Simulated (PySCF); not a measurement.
# C₇H₅F₃: runs on many settings, part 2 of 2

PySCF 2.14.0. Atoms count from 0. The steps go on from the part before.

**4. NMR shieldings: PBE0/pcseg-1 in acetonitrile**

What the job is given:

```
{"job": {"kind": "nmr", "xc": "PBE0", "basis": "pcseg-1", "solvent": "acetonitrile", "pop": true, "scf": {"conv": 1e-07}}, "charge": 0, "multiplicity": 1}
F      1.134109     2.146355    -0.341503
C      0.229382     1.159890    -0.182820
C     -1.116384     1.472213    -0.231765
C     -2.045126     0.458632    -0.071698
C     -1.628068    -0.846559     0.133370
C     -0.278483    -1.145511     0.179933
C      0.669243    -0.141409     0.021033
C      2.136471    -0.469609     0.067980
F      2.480112    -0.975633     1.281829
F      2.441804    -1.439314    -0.833221
H     -1.416931     2.494860    -0.394277
H     -3.098102     0.691274    -0.108598
H     -2.355265    -1.633926     0.255412
H      0.058200    -2.158934     0.335953
H      2.784625     0.395662    -0.133541
```

With the program's defaults for keys left out, this is: GIAO PBE0/pcseg-1 NMR shielding, non-relativistic, IEF-PCM acetonitrile.

What it wrote:

```text
final grid: 140128 points
cycle   1  E = -568.4696676084  dE =  1.786e+00  |g| = 7.120e-01  |ddm| = 4.393e+00
cycle   2  E = -568.3825311976  dE =  8.714e-02  |g| = 1.007e+00  |ddm| = 1.407e+00
cycle   3  E = -568.5642823603  dE = -1.818e-01  |g| = 7.853e-02  |ddm| = 8.506e-01
cycle   4  E = -568.5653947511  dE = -1.112e-03  |g| = 3.994e-02  |ddm| = 1.174e-01
cycle   5  E = -568.5657882042  dE = -3.935e-04  |g| = 8.586e-03  |ddm| = 4.557e-02
cycle   6  E = -568.5658030390  dE = -1.483e-05  |g| = 2.756e-03  |ddm| = 1.069e-02
cycle   7  E = -568.5658047616  dE = -1.723e-06  |g| = 3.817e-04  |ddm| = 2.889e-03
cycle   8  E = -568.5658047938  dE = -3.218e-08  |g| = 1.755e-04  |ddm| = 5.346e-04
converged SCF energy = -568.5658047938

GIAO shielding tensors (ppm)
atom      isotropic    diamagn.    paramagn.     s11        s22        s33       span
  0 F      314.354     478.253    -163.899    233.339    309.721    400.002    166.662
  1 C       27.670     247.655    -219.985    -50.892     40.718     93.185    144.076
  2 C       75.144     256.584    -181.440     -6.417     52.762    179.088    185.505
  3 C       57.146     254.448    -197.302    -47.456     33.151    185.742    233.197
  4 C       66.200     253.873    -187.674    -37.486     45.365    190.720    228.205
  5 C       62.228     249.862    -187.634    -37.874     36.203    188.356    226.231
  6 C       63.412     267.072    -203.660     -0.129     27.153    163.213    163.342
  7 C       78.745     233.583    -154.838     60.446     77.034     98.755     38.310
  8 F      307.390     473.342    -165.952    207.131    340.388    374.651    167.520
  9 F      311.622     473.472    -161.851    209.555    345.590    379.721    170.166
 10 H       24.151      29.553      -5.402     20.402     24.608     27.445      7.043
 11 H       23.761      29.527      -5.766     20.337     24.481     26.463      6.126
 12 H       23.991      30.013      -6.023     20.460     24.680     26.832      6.373
 13 H       23.502      30.613      -7.111     19.512     22.413     28.581      9.069
 14 H       24.263      27.140      -2.876     20.560     23.984     28.246      7.687
```

Run time: 20 s. Hardware: 1 thread of Arm Neoverse V1, shared host; peak memory 0.93 GiB.

Key values: σ C1 27.7, C3 57.1, C5 62.2, C6 63.4, H13 23.50, H11 23.76 ppm.

**5. Shielding tensors: mPW1PW91/pcSseg-1**

Same as in step 4 but for these lines:

```diff
@@ -1,2 +1,2 @@
-{"job": {"kind": "nmr", "xc": "PBE0", "basis": "pcseg-1", "solvent": "acetonitrile", "pop": true, "scf": {"conv": 1e-07}}, "charge": 0, "multiplicity": 1}
+{"job": {"kind": "nmr", "xc": "mPW1PW91", "basis": "pcSseg-1", "pop": true, "scf": {"guess": "vsap"}}, "charge": 0, "multiplicity": 1}
 F      1.134109     2.146355    -0.341503
```

With the program's defaults for keys left out, this is: GIAO mPW1PW91/pcSseg-1 NMR shielding, non-relativistic, gas phase.

What it wrote:

```text
final grid: 140128 points
cycle   1  E = -567.6904530912  dE =  3.060e-01  |g| = 2.331e+00  |ddm| = 4.650e+00
cycle   2  E = -564.7261242877  dE =  2.964e+00  |g| = 4.604e+00  |ddm| = 6.409e+00
cycle   3  E = -568.9100269282  dE = -4.184e+00  |g| = 9.723e-01  |ddm| = 4.342e+00
cycle   4  E = -569.0745853893  dE = -1.646e-01  |g| = 3.185e-01  |ddm| = 1.204e+00
cycle   5  E = -569.0882368501  dE = -1.365e-02  |g| = 8.765e-02  |ddm| = 2.651e-01
cycle   6  E = -569.0893216916  dE = -1.085e-03  |g| = 3.140e-02  |ddm| = 8.508e-02
cycle   7  E = -569.0895478356  dE = -2.261e-04  |g| = 1.084e-02  |ddm| = 4.606e-02
cycle   8  E = -569.0895760564  dE = -2.822e-05  |g| = 2.305e-03  |ddm| = 1.171e-02
cycle   9  E = -569.0895769609  dE = -9.045e-07  |g| = 8.408e-04  |ddm| = 2.093e-03
cycle  10  E = -569.0895771224  dE = -1.615e-07  |g| = 1.028e-04  |ddm| = 8.045e-04
cycle  11  E = -569.0895771249  dE = -2.555e-09  |g| = 3.612e-05  |ddm| = 1.401e-04
cycle  12  E = -569.0895771252  dE = -3.076e-10  |g| = 1.789e-05  |ddm| = 4.692e-05
converged SCF energy = -569.0895771252

GIAO shielding tensors (ppm)
atom      isotropic    diamagn.    paramagn.     s11        s22        s33       span
  0 F      301.766     476.922    -175.156    216.545    297.968    390.785    174.240
  1 C       16.136     247.717    -231.581    -66.396     30.399     84.404    150.800
  2 C       64.816     256.370    -191.553    -20.645     46.911    168.182    188.827
  3 C       48.022     254.294    -206.271    -60.290     29.483    174.874    235.164
  4 C       55.961     253.933    -197.972    -51.897     39.717    180.063    231.960
  5 C       50.502     249.326    -198.824    -54.997     26.540    179.963    234.960
  6 C       55.873     266.452    -210.578    -13.204     21.605    159.219    172.423
  7 C       70.889     234.137    -163.248     53.092     68.052     91.523     38.431
  8 F      292.795     472.414    -179.619    189.982    327.931    360.473    170.491
  9 F      297.409     472.550    -175.140    193.236    334.176    364.817    171.581
 10 H       24.339      29.998      -5.659     20.709     24.819     27.489      6.779
 11 H       23.994      29.882      -5.888     20.641     24.721     26.620      5.978
 12 H       24.179      30.340      -6.161     20.723     24.867     26.947      6.224
 13 H       23.570      30.887      -7.317     19.679     22.451     28.580      8.901
 14 H       24.360      27.513      -3.153     20.715     24.027     28.339      7.624
```

Wall time 31 s (1 thread of Arm Neoverse V1, shared host); peak memory 0.86 GiB.

Key values: δ C1 169.9, C3 138.0, C5 135.6, C6 130.2, H13 8.20, H11 7.77 ppm.

**6. Shielding tensors: PBE/pcSseg-1**

Same as in step 5 but for these lines:

```diff
@@ -1,2 +1,2 @@
-{"job": {"kind": "nmr", "xc": "mPW1PW91", "basis": "pcSseg-1", "pop": true, "scf": {"guess": "vsap"}}, "charge": 0, "multiplicity": 1}
+{"job": {"kind": "nmr", "xc": "PBE", "basis": "pcSseg-1", "pop": true, "scf": {"guess": "1e", "max_cycle": 70}}, "charge": 0, "multiplicity": 1}
 F      1.134109     2.146355    -0.341503
```

Method: GIAO PBE/pcSseg-1 NMR shielding, non-relativistic, gas phase.

What it wrote:

```text
final grid: 140128 points
cycle   1  E = -235.7792489086  dE =  2.031e+02  |g| = 2.511e+01  |ddm| = 2.294e+02
cycle   2  E = -255.2385169763  dE = -1.946e+01  |g| = 2.692e+01  |ddm| = 2.295e+02
cycle   3  E = -458.9079687707  dE = -2.037e+02  |g| = 1.708e+01  |ddm| = 7.032e+01
cycle   4  E = -460.9327923826  dE = -2.025e+00  |g| = 1.407e+01  |ddm| = 1.480e+02
cycle   5  E = -486.2605106686  dE = -2.533e+01  |g| = 1.388e+01  |ddm| = 1.655e+02
cycle   6  E = -520.8811046291  dE = -3.462e+01  |g| = 1.102e+01  |ddm| = 1.060e+02
cycle   7  E = -565.5339332996  dE = -4.465e+01  |g| = 3.636e+00  |ddm| = 3.770e+01
cycle   8  E = -553.5945706607  dE =  1.194e+01  |g| = 7.107e+00  |ddm| = 1.774e+01
cycle   9  E = -568.2735727913  dE = -1.468e+01  |g| = 1.171e+00  |ddm| = 1.662e+01
cycle  10  E = -568.4089781496  dE = -1.354e-01  |g| = 1.036e+00  |ddm| = 2.016e+00
cycle  11  E = -568.5991250639  dE = -1.901e-01  |g| = 2.118e-01  |ddm| = 1.117e+00
cycle  12  E = -568.6013955514  dE = -2.270e-03  |g| = 1.852e-01  |ddm| = 3.785e-01
cycle  13  E = -568.6113724173  dE = -9.977e-03  |g| = 2.263e-02  |ddm| = 1.957e-01
cycle  14  E = -568.6114760452  dE = -1.036e-04  |g| = 1.107e-02  |ddm| = 3.130e-02
cycle  15  E = -568.6115034194  dE = -2.737e-05  |g| = 4.180e-03  |ddm| = 1.383e-02
cycle  16  E = -568.6115064952  dE = -3.076e-06  |g| = 1.402e-03  |ddm| = 4.181e-03
cycle  17  E = -568.6115068400  dE = -3.449e-07  |g| = 3.642e-04  |ddm| = 1.382e-03
cycle  18  E = -568.6115068681  dE = -2.804e-08  |g| = 9.522e-05  |ddm| = 4.106e-04
cycle  19  E = -568.6115068698  dE = -1.713e-09  |g| = 5.051e-05  |ddm| = 1.238e-04
cycle  20  E = -568.6115068703  dE = -4.577e-10  |g| = 1.396e-05  |ddm| = 4.533e-05
converged SCF energy = -568.6115068703

GIAO shielding tensors (ppm)
atom      isotropic    diamagn.    paramagn.     s11        s22        s33       span
  0 F      278.317     476.344    -198.028    189.970    267.631    377.349    187.380
  1 C       13.281     247.865    -234.585    -59.869     23.870     75.840    135.709
  2 C       63.700     256.298    -192.598    -18.659     47.012    162.747    181.406
  3 C       47.595     253.688    -206.093    -56.475     30.113    169.145    225.620
  4 C       54.824     253.435    -198.611    -49.490     38.962    175.001    224.490
  5 C       50.445     249.146    -198.701    -50.965     27.283    175.017    225.981
  6 C       53.517     266.463    -212.946    -11.076     17.999    153.627    164.703
  7 C       62.856     235.359    -172.504     40.808     62.639     85.121     44.313
  8 F      271.735     472.455    -200.720    171.879    300.175    343.150    171.271
  9 F      276.918     472.625    -195.707    175.276    308.425    347.054    171.779
 10 H       24.384      30.129      -5.745     21.105     24.608     27.439      6.334
 11 H       24.014      29.954      -5.939     20.856     24.558     26.629      5.773
 12 H       24.182      30.403      -6.220     21.009     24.615     26.923      5.914
 13 H       23.620      31.175      -7.555     20.023     22.284     28.551      8.528
 14 H       24.042      27.824      -3.782     20.639     23.569     27.918      7.279
```

Run time: 55 s. Hardware: 1 thread of Arm Neoverse V1, shared host; peak memory 0.74 GiB.

Despite a poor start guess, the SCF converged in 20 cycles.

This run: δ C1 169.3, C3 135.0, C5 132.2, C6 129.1, H13 8.02, H11 7.63 ppm.

**7. Run by run: NMR shifts**

Isotropic shieldings (ppm) of some atoms, chosen among heavy atoms and hydrogens apart, means over like atoms, with basis size and wall time:

```
                         run    C1    C4    C7    H10    H14     F8     F0  functions  time
             LC-wPBE/cc-pVDZ  37.3  75.2  91.4  24.52  24.70  321.7  324.0        165  49 s
PBE0/pcseg-1 in acetonitrile  27.7  66.2  78.7  24.15  24.26  309.5  314.4        165  20 s
           mPW1PW91/pcSseg-1  16.1  56.0  70.9  24.34  24.36  295.1  301.8        195  31 s
                PBE/pcSseg-1  13.3  54.8  62.9  24.38  24.04  274.3  278.3        195  55 s
```

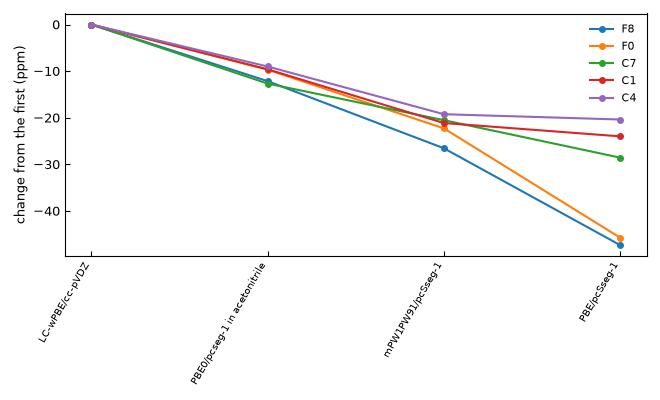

How five of the tabulated atoms move from run to run.

**8. Outcome**

This closing draws on all 2 parts.

| quantity | value |
| --- | --- |
| 13C shifts against TMS (LC-wPBE/cc-pVDZ) | 165.9, 136.7, 134.7, 131.7, 127.9, 120.2, 111.7 ppm |
| 1H shifts against TMS (LC-wPBE/cc-pVDZ) | 8.20, 7.79, 7.53, 7.29, 7.11 ppm |
| 19F shifts against CFCl3 (LC-wPBE/cc-pVDZ, means over atoms taken as alike) | -99.0, -101.4 ppm |
| potential on the surface of density 0.002 e/bohr³, 1st and 99th percentile | -0.83 V and 1.12 V |
| range of the shielding of F8 (with its like atoms) | 274.3 to 321.7 ppm |
| property runs in this session | 5, of which 0 failed and 1 gave unsound results |

**Reading.** Single values in the summary come from the first sound run of each kind (LC-wPBE/cc-pVDZ), which need not be the best level. NICS(1)zz of -28 ppm above the planar ring from C1 marks a diatropic (aromatic) ring current. Across the 4 runs the shielding of F8 (with its like atoms) moves most, between 274.3 (PBE/pcSseg-1) and 321.7 ppm (LC-wPBE/cc-pVDZ).
